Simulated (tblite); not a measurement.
**Run report: SiPH10F3, molecular dynamics**

SiPH10F3, computed with GFN2-xTB Langevin dynamics, gas phase (tblite 0.8.0).

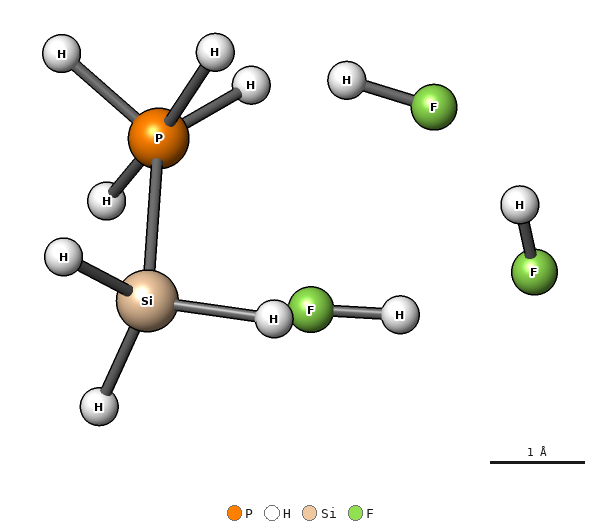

*The input geometry (ball-and-stick view, seen at a tilt).*

### Summary

```csv
quantity,value
outcome,finished
mean temperature over the second half,100 K
trajectory,"14 frames kept, 975 fs"
hardware,"1 CPU thread, shared host"
wall time,9.7 s
peak memory,0.19 GiB
```

### Input
```
{"job": {"kind": "md", "xc": "GFN2-xTB", "basis": "xTB", "temperature": 100.0, "steps": 2000}, "charge": 0, "multiplicity": 1, "parts": [{"atoms": "0-4", "charge": 1, "multiplicity": 1}, {"atoms": "5-8", "charge": -1, "multiplicity": 1}, {"atoms": "9-10", "charge": 0, "multiplicity": 1}, {"atoms": "11-12", "charge": 0, "multiplicity": 1}, {"atoms": "13-14", "charge": 0, "multiplicity": 1}]}
P      0.159286     0.152521    -0.828878
H      0.079678     0.222587     0.543742
H     -0.175441    -1.140036    -1.167762
H     -1.228536     0.590698    -0.950532
H      1.686233    -0.489766    -0.597153
Si     1.016726     1.445761    -2.441449
H      2.092061     2.212761    -1.812434
H      1.563177     0.488823    -3.405361
H     -0.074140     2.259862    -2.957772
F      2.659606     1.161395     0.864581
H      2.353154     0.447467     0.263685
F      1.665912     3.365959     1.541979
H      2.230299     2.600678     1.457113
F     -0.097926     2.622787    -0.062893
H      0.386252     3.130797     0.587124
```

The first line tells a small driver script what to run in tblite; the rest is the geometry in Å.

Launched with:
```bash
OMP_NUM_THREADS=1 python <driver script> task.json out
```

### What the program printed
```
t/fs     T/K      E/eV
    0.0    98.9   -638.82131
   75.0    91.6   -638.69875
  150.0   105.2   -638.66099
  225.0   118.9   -638.64604
  300.0    82.4   -638.62983
  375.0   125.1   -638.62613
  450.0   121.1   -638.61789
  525.0   106.5   -638.65273
  600.0    74.6   -638.58223
  675.0    93.7   -638.67449
  750.0   115.5   -638.63624
  825.0    84.8   -638.58778
  900.0   137.3   -638.64640
  975.0    90.8   -638.59714
```

### Trajectory as extended XYZ (Å, eV, eV/Å), 14 frames, from step=0 to step=1950
```
15
Properties=species:S:1:pos:R:3:forces:R:3 step=0 time_fs=0.0 energy=-638.82131 temperature=98.9
P    -0.7951   -1.1190   -0.2311    0.0000   0.0030   0.0060
H    -0.8747   -1.0489    1.1415   -0.0050  -0.0080  -0.0050
H    -1.1299   -2.4115   -0.5700    0.0030   0.0090   0.0010
H    -2.1830   -0.6808   -0.3528   -0.0080   0.0010  -0.0090
H     0.7318   -1.7613    0.0006    0.0100  -0.0020   0.0060
Si    0.0623    0.1743   -1.8437   -0.0020   0.0090   0.0030
H     1.1376    0.9413   -1.2147    0.0010  -0.0050  -0.0010
H     0.6088   -0.7827   -2.8076   -0.0030  -0.0010  -0.0040
H    -1.0286    0.9884   -2.3600   -0.0040  -0.0050   0.0080
F     1.7052   -0.1101    1.4623   -0.0050  -0.0060   0.0000
H     1.3987   -0.8240    0.8614    0.0070   0.0040   0.0040
F     0.7115    2.0945    2.1397    0.0090  -0.0050   0.0030
H     1.2759    1.3292    2.0548   -0.0040   0.0090   0.0000
F    -1.0523    1.3513    0.5348   -0.0020   0.0010  -0.0010
H    -0.5682    1.8593    1.1849    0.0020  -0.0030  -0.0100
15
Properties=species:S:1:pos:R:3:forces:R:3 step=150 time_fs=75.0 energy=-638.69875 temperature=91.6
P    -0.7921   -1.1654   -0.1624   -0.2520   0.6710  -0.8790
H    -0.7740   -0.9331    1.1734    0.1190  -0.1810   0.3850
H    -1.3291   -2.3905   -0.4347   -0.1440  -0.2960  -0.0070
H    -2.1543   -0.5550   -0.2405    0.2660  -0.2050   0.0560
H     0.6063   -2.0374   -0.0570    0.1110   0.2010   0.2380
Si    0.1033    0.1112   -1.8044   -0.2660  -0.2770   0.2420
H     1.0540    1.0044   -1.1368    0.0450  -0.1090  -0.1630
H     0.7245   -0.9247   -2.6606   -0.0650   0.2910   0.0970
H    -1.0501    0.8278   -2.3468    0.1540  -0.0890  -0.0610
F     1.6856   -0.2049    1.1678   -0.0630  -0.3140  -0.2000
H     1.4328   -1.0056    0.6419    0.0130   0.3690   0.3100
F     0.7304    2.0094    2.2106    0.2280  -0.2910  -0.1500
H     1.3394    1.3090    1.9818   -0.2730   0.1690   0.0650
F    -1.0573    1.4439    0.4640   -0.0830  -0.0840  -0.1660
H    -0.6660    1.8858    1.1988    0.2090   0.1460   0.2340
15
Properties=species:S:1:pos:R:3:forces:R:3 step=300 time_fs=150.0 energy=-638.66099 temperature=105.2
P    -0.7647   -1.2012   -0.0932    0.0450  -0.4850   0.0570
H    -0.7381   -1.0016    1.2769    0.1250  -0.0700  -0.1670
H    -1.1612   -2.5362   -0.2967    0.0320   0.6030   0.0770
H    -2.1395   -0.7306   -0.1122   -0.0140   0.0350  -0.1530
H     0.7794   -1.9495    0.0803   -0.0940   0.0960  -0.0840
Si    0.0703   -0.0322   -1.8471   -0.3750  -0.2230   0.5350
H     1.3078    0.5229   -1.2696   -0.0730  -0.1500  -0.3060
H     0.1110   -1.1379   -2.8186    0.2580   0.2460   0.0050
H    -0.9285    0.9840   -2.1278    0.0130   0.0160  -0.1580
F     1.7762   -0.2070    1.2962    0.3900   0.4280   0.2390
H     1.4960   -0.9423    0.7297   -0.2690  -0.5640  -0.2280
F     0.8029    1.8541    2.1923    0.1990  -0.1530  -0.2230
H     1.3507    1.1257    1.8662   -0.1730   0.2920   0.3880
F    -0.8926    1.5054    0.4085    0.1500  -0.1400   0.0860
H    -0.3569    1.8103    1.1451   -0.2130   0.0690  -0.0690
15
Properties=species:S:1:pos:R:3:forces:R:3 step=450 time_fs=225.0 energy=-638.64604 temperature=118.9
P    -0.6996   -1.1421   -0.0064    0.4230   0.7870  -0.1570
H    -0.6566   -0.7879    1.3313    0.1310  -0.2260  -0.0130
H    -0.9960   -2.4784   -0.0468   -0.1730  -0.0390   0.0130
H    -2.0856   -0.6666   -0.0289   -0.0600  -0.3220  -0.1670
H     0.8943   -1.6494    0.1751   -0.2130  -0.0550   0.0060
Si   -0.0357   -0.1713   -1.9478    0.1720  -0.4480  -0.0110
H     1.0374    0.7895   -1.6718   -0.1690  -0.0340   0.0840
H     0.5493   -1.3030   -2.6775    0.0190  -0.0270   0.0470
H    -1.1877    0.3073   -2.6923   -0.1140   0.1640   0.1250
F     2.3242   -0.3225    1.6153    0.1750   0.7630   0.5930
H     1.7828   -0.8199    1.0102   -0.3270  -0.6000  -0.5350
F     0.8490    1.7892    2.2747    0.2790  -0.2860  -0.0960
H     1.5284    1.1150    2.2773   -0.1120   0.1470  -0.0220
F    -0.7194    1.3722    0.3165    0.1520   0.4290   0.3420
H    -0.2659    1.8393    1.0278   -0.1830  -0.2510  -0.2090
15
Properties=species:S:1:pos:R:3:forces:R:3 step=600 time_fs=300.0 energy=-638.62983 temperature=82.4
P    -0.7151   -1.0615    0.0123    0.2160  -0.0050  -0.7530
H    -0.9073   -0.8633    1.3281    0.0720   0.1830   0.8800
H    -0.6962   -2.4223   -0.0517   -0.2140  -0.3780  -0.0490
H    -2.1462   -0.9648   -0.1796   -0.2480  -0.0300  -0.1020
H     0.9094   -1.2250    0.3737    0.1120   0.1200   0.0640
Si   -0.2205   -0.2780   -2.0335    0.7330   0.1250  -0.3210
H     1.0325    0.5121   -1.9542   -0.3490  -0.0920   0.1430
H     0.1577   -1.4846   -2.8039   -0.2350   0.1250   0.1300
H    -1.3413    0.4727   -2.5952    0.0050  -0.1110   0.1460
F     2.5027   -0.1504    1.7782   -0.3400  -0.5290  -0.2850
H     1.8936   -0.7559    1.1869    0.3040   0.4790   0.2070
F     0.9682    1.6504    2.2865    0.0190   0.0400   0.0940
H     1.7263    1.0549    2.3311   -0.0980   0.0770  -0.1360
F    -0.7305    1.3424    0.4661    0.0300  -0.0090   0.0410
H    -0.1712    1.6275    1.1993   -0.0070   0.0060  -0.0590
15
Properties=species:S:1:pos:R:3:forces:R:3 step=750 time_fs=375.0 energy=-638.62613 temperature=125.1
P    -0.5559   -1.1401    0.0894   -0.1240  -0.4390  -0.2130
H    -0.3510   -0.7603    1.4332   -0.3350  -0.3350  -0.6180
H    -0.7608   -2.5192    0.0359    0.2650   0.2970   0.2130
H    -2.0558   -0.9794    0.1418    0.5580   0.2810   0.2690
H     1.0807   -1.5018    0.0450   -0.0580  -0.0330   0.3860
Si   -0.2191   -0.2420   -1.9444    0.0700   0.4910   0.3180
H     1.0807    0.4732   -1.7921   -0.4360  -0.2920  -0.1370
H    -0.2149   -1.3310   -2.9210    0.1060  -0.0220   0.0580
H    -1.3845    0.6253   -2.0550    0.0300   0.0370  -0.1660
F     2.3806   -0.1964    1.6913   -0.1310  -0.0820  -0.0860
H     1.9435   -0.8036    1.0560    0.0460   0.0650  -0.0400
F     1.0010    1.8405    2.2349    0.0250  -0.1500  -0.0210
H     1.7175    1.2077    2.1951   -0.1280   0.1040  -0.0120
F    -0.7893    1.4217    0.4200   -0.0980  -0.1010   0.0080
H    -0.3812    1.7086    1.2280    0.2110   0.1790   0.0420
15
Properties=species:S:1:pos:R:3:forces:R:3 step=900 time_fs=450.0 energy=-638.61789 temperature=121.1
P    -0.4386   -1.2461    0.2574    0.4240   0.0860  -0.0960
H    -0.1340   -0.8145    1.4986   -0.0810   0.2990   0.6010
H    -0.7568   -2.5702    0.4222   -0.0030  -0.0910  -0.1150
H    -1.7960   -0.8273    0.4428   -0.4960  -0.0020  -0.1020
H     1.1619   -1.7375    0.2742   -0.1370  -0.5550  -0.5380
Si   -0.0657   -0.2799   -1.7284    0.4630  -0.2090   0.2190
H     1.1248    0.5663   -1.4648   -0.3690  -0.1770  -0.1630
H     0.2602   -1.4253   -2.5947    0.0490   0.1330   0.0350
H    -1.3468    0.2940   -2.0510   -0.1880   0.2790  -0.1130
F     2.1827   -0.2751    1.6168    0.6110   1.1320   0.7990
H     1.9102   -0.9343    0.9783   -0.2640  -0.7470  -0.5690
F     1.0701    1.9438    2.0895    0.5450  -0.2640  -0.1450
H     1.7209    1.2472    1.9143   -0.5040   0.3120   0.2950
F    -0.6797    1.5343    0.4058   -0.1750  -0.1170  -0.2080
H    -0.2469    2.0163    1.1000    0.1250  -0.0790   0.1020
15
Properties=species:S:1:pos:R:3:forces:R:3 step=1050 time_fs=525.0 energy=-638.65273 temperature=106.5
P    -0.4434   -1.2585    0.3888    0.2330  -0.0280   0.2900
H    -0.1419   -0.8058    1.6523   -0.2750  -0.0030   0.0270
H    -0.8857   -2.5571    0.4502    0.0710  -0.0590   0.0720
H    -1.8026   -0.7539    0.4713   -0.1360  -0.0500   0.1640
H     1.1199   -1.9082    0.4290   -0.2150  -0.1290  -0.0780
Si    0.0545   -0.3322   -1.5423   -0.0410  -0.1690  -0.5490
H     1.1966    0.4779   -1.2478    0.5000   0.5530   0.1740
H     0.6658   -1.4790   -2.2491   -0.3890   0.0940  -0.1210
H    -1.1224    0.4170   -1.9947    0.2030  -0.3130  -0.0660
F     2.2367   -0.1889    1.6360    0.2020   0.4420   0.3520
H     1.9968   -0.9735    1.1347   -0.2070  -0.3300  -0.2880
F     1.2179    2.1381    1.9917   -0.2180   0.0350  -0.0270
H     1.7333    1.3571    2.1312    0.1160  -0.0730  -0.1290
F    -0.7192    1.5415    0.3132    0.0880   0.0330   0.1730
H    -0.1729    2.0055    0.9373    0.0680  -0.0040   0.0070
15
Properties=species:S:1:pos:R:3:forces:R:3 step=1200 time_fs=600.0 energy=-638.58223 temperature=74.6
P    -0.5845   -1.2298    0.4456   -0.6850  -0.6160   1.2290
H    -0.4313   -0.5900    1.6766   -0.2620  -0.2360  -0.3590
H    -1.0966   -2.5340    0.7581    0.5620   0.7020  -0.3250
H    -1.9961   -0.7788    0.3114    0.2860   0.1550   0.0220
H     0.8868   -1.8672    0.7304    0.0750  -0.1150  -0.0140
Si    0.1300   -0.4014   -1.4658   -0.5000  -0.1190  -1.4800
H     1.4242    0.2316   -1.3351    0.3070   0.1260   0.2830
H     0.3014   -1.5227   -2.4597   -0.1160   0.3780   0.5260
H    -0.9224    0.5473   -1.8819    0.2450  -0.3190   0.0450
F     2.3279   -0.0422    1.4603   -0.1510   0.2120   0.0480
H     1.7637   -0.7820    1.1685    0.1270  -0.1750  -0.0140
F     1.2073    2.2143    1.8462    0.3680   0.1450   0.0980
H     1.8276    1.4920    1.8613    0.0740  -0.1210   0.0300
F    -0.5818    1.4584    0.4306    0.0020   0.0500  -0.1960
H     0.0947    2.0227    0.8081   -0.3330  -0.0670   0.1070
15
Properties=species:S:1:pos:R:3:forces:R:3 step=1350 time_fs=675.0 energy=-638.67449 temperature=93.7
P    -0.6374   -1.0596    0.4601    0.7570   0.1400   0.0680
H    -0.5602   -0.4590    1.6869   -0.0930  -0.1780   0.1680
H    -1.0363   -2.3224    0.7255   -0.1340  -0.6050   0.0420
H    -1.9577   -0.6142    0.2220   -0.6330   0.2160   0.1460
H     0.9331   -1.6476    0.8292   -0.1310  -0.1930  -0.1310
Si    0.0617   -0.5961   -1.6010   -0.1970  -0.0730  -0.1630
H     1.1605    0.3295   -1.4425    0.2920   0.1640   0.0060
H     0.4600   -1.8679   -2.1941    0.0460  -0.0470  -0.0080
H    -1.1114    0.0055   -2.2291    0.0290  -0.0010  -0.0430
F     2.2958    0.0996    1.4806    0.1840   0.0550   0.0130
H     1.8276   -0.7158    1.1486   -0.0980  -0.0380   0.0600
F     1.3284    2.3295    1.8990   -0.1170  -0.3050  -0.1700
H     1.8181    1.4965    1.8525   -0.0680   0.4220   0.0490
F    -0.6108    1.3880    0.4975   -0.1320   0.2970  -0.2750
H    -0.1021    2.0500    0.9508    0.2960   0.1490   0.2360
15
Properties=species:S:1:pos:R:3:forces:R:3 step=1500 time_fs=750.0 energy=-638.63624 temperature=115.5
P    -0.6523   -1.0605    0.5225   -0.1030  -0.2880   0.2250
H    -0.4258   -0.4680    1.7347   -0.2050   0.1550   0.2340
H    -1.2102   -2.3134    0.7180    0.0680   0.1570   0.0700
H    -1.9773   -0.4473    0.4143   -0.0490  -0.0090  -0.0480
H     0.7353   -1.7767    0.8252    0.4260  -0.2920  -0.0160
Si    0.0136   -0.7583   -1.5692   -0.1870  -0.1740   0.0510
H     0.9347    0.3382   -1.5069    0.4190   0.4340  -0.0700
H     0.6721   -1.9862   -2.0107   -0.0260  -0.0280   0.0320
H    -1.2624   -0.4625   -2.1685   -0.2690   0.0870  -0.3740
F     2.3467    0.0126    1.4328   -0.1270   0.0120  -0.1340
H     1.9116   -0.8116    1.1661   -0.0970   0.0430   0.0430
F     1.3750    2.4241    1.7532   -0.0090  -0.2590  -0.1740
H     1.8042    1.5948    1.5513    0.0900   0.2060   0.2440
F    -0.6442    1.5967    0.5100   -0.0120   0.0240  -0.0200
H    -0.1966    2.2397    1.0495    0.0800  -0.0670  -0.0620
15
Properties=species:S:1:pos:R:3:forces:R:3 step=1650 time_fs=825.0 energy=-638.58778 temperature=84.8
P    -0.7566   -1.2269    0.5760    0.7160  -0.0120   0.2460
H    -0.3646   -0.4783    1.6771   -0.4960  -0.2000  -0.2160
H    -1.2883   -2.4282    1.0037    0.1380   0.1850   0.0100
H    -2.0656   -0.6001    0.4460    0.0440  -0.0340   0.2710
H     0.8264   -1.9933    0.8034   -0.4130   0.0790   0.0520
Si   -0.0638   -0.8420   -1.4973    0.1980   0.2200   0.2600
H     1.1092   -0.0367   -1.2575    0.2960   0.3000  -0.0120
H     0.3582   -2.0477   -2.1505    0.0100  -0.5580  -0.1560
H    -1.1783   -0.1652   -2.0761   -0.4970   0.3140  -0.3920
F     2.2244   -0.0397    1.2948    0.0860   0.1680   0.0860
H     1.7079   -0.8307    1.0860   -0.0610  -0.3580  -0.0840
F     1.6393    2.3876    1.6281   -0.0800  -0.1100   0.0750
H     2.0765    1.5416    1.5845    0.0110   0.1270  -0.0390
F    -0.5343    1.7233    0.4398   -0.2360  -0.3750  -0.0890
H     0.0371    2.1522    1.0543    0.2850   0.2550  -0.0100
15
Properties=species:S:1:pos:R:3:forces:R:3 step=1800 time_fs=900.0 energy=-638.64640 temperature=137.3
P    -0.6674   -1.1410    0.6763   -1.1520  -0.6550  -0.5580
H    -0.2936   -0.4966    1.7679    0.4280   0.6280   1.1130
H    -1.3301   -2.2768    1.0927    0.1200  -0.1280  -0.0500
H    -1.9922   -0.4406    0.7357    0.2990   0.0890  -0.2370
H     0.6456   -2.0575    0.8069    0.3910   0.1290   0.0340
Si   -0.1942   -0.8109   -1.4619   -0.5250   0.0440  -0.3000
H     1.1478   -0.2695   -1.4110    0.3330   0.0130  -0.0970
H    -0.3652   -2.0946   -2.1450    0.2210  -0.0820   0.1080
H    -1.1913    0.0986   -1.9918   -0.0460   0.1760   0.0030
F     2.2786   -0.0693    1.2419   -0.0750  -0.3640  -0.1460
H     1.7395   -0.8384    1.0153    0.0360  -0.0170   0.0800
F     1.7054    2.3021    1.5906   -0.3370   0.6410  -0.1530
H     2.2346    1.5312    1.5403    0.2510  -0.4600   0.0870
F    -0.3478    1.4895    0.2714    0.2670   0.0720  -0.0160
H     0.3451    2.0604    0.6005   -0.2110  -0.0870   0.1320
15
Properties=species:S:1:pos:R:3:forces:R:3 step=1950 time_fs=975.0 energy=-638.59714 temperature=90.8
P    -0.6141   -1.1446    0.6833    0.8620   1.4840   0.3250
H    -0.0167   -0.5356    1.7897   -0.4030  -0.1250  -0.0730
H    -1.2841   -2.2474    1.0590   -0.2610  -0.5690   0.3000
H    -1.7585   -0.2534    0.8504   -0.3380  -0.3500   0.1110
H     0.7647   -2.0294    0.7156   -0.0450  -0.2710  -0.2940
Si   -0.4226   -0.7692   -1.4922    0.1000   0.0170  -0.1080
H     0.9292   -0.2168   -1.5956    0.0150  -0.0730  -0.1500
H    -0.5315   -2.1302   -2.0175    0.0410  -0.0020  -0.1750
H    -1.4751    0.1441   -1.9287    0.0830  -0.1180   0.0670
F     2.3863   -0.1823    1.1984   -0.0680  -0.2460  -0.1220
H     1.9624   -0.9705    0.8161   -0.0500   0.1500   0.2100
F     1.7438    2.2453    1.3627    0.4850   0.0530   0.4510
H     2.1998    1.4557    1.6478   -0.0230   0.0550  -0.2510
F    -0.1644    1.3814    0.2014   -0.0830   0.0030  -0.0620
H     0.5215    1.8952    0.6381   -0.3160  -0.0100  -0.2290
```

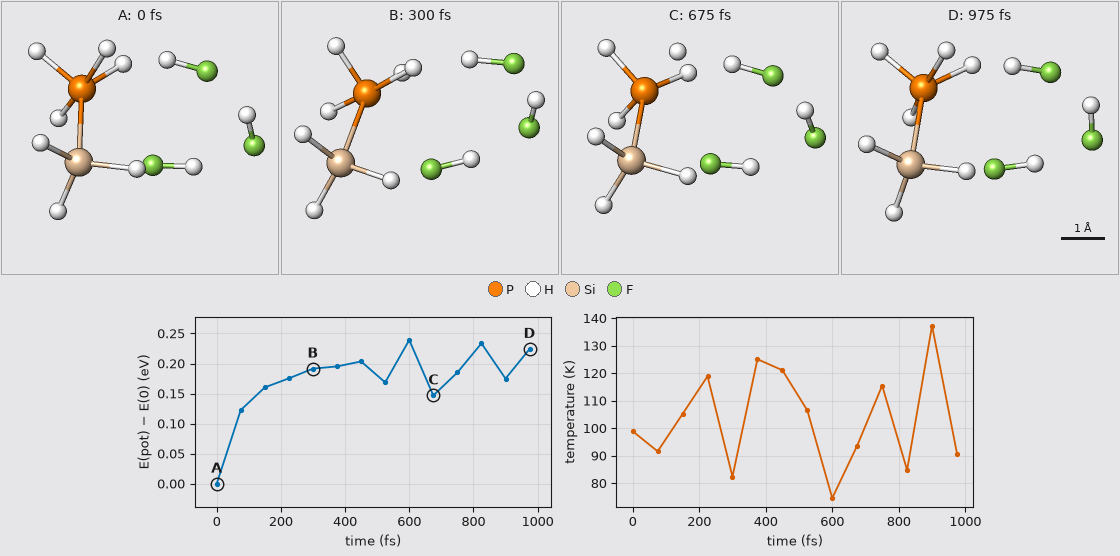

*Frames of the molecular dynamics (ball-and-stick, seen at a tilt) above the curves, on which the letters mark them.*

The trajectory kept here has 14 frames over 975 fs. The temperature starts at 99 K, ranges from 75 to 137 K and averages 100 K over the second half. The potential energy ends 0.224 eV above its first value. After an unweighted best fit of the last frame on the first, the root-mean-square displacement is 0.25 Å, and H13 has moved furthest (0.52 Å).

Hardware: one thread of Arm Neoverse V2. The machine was shared with other jobs.
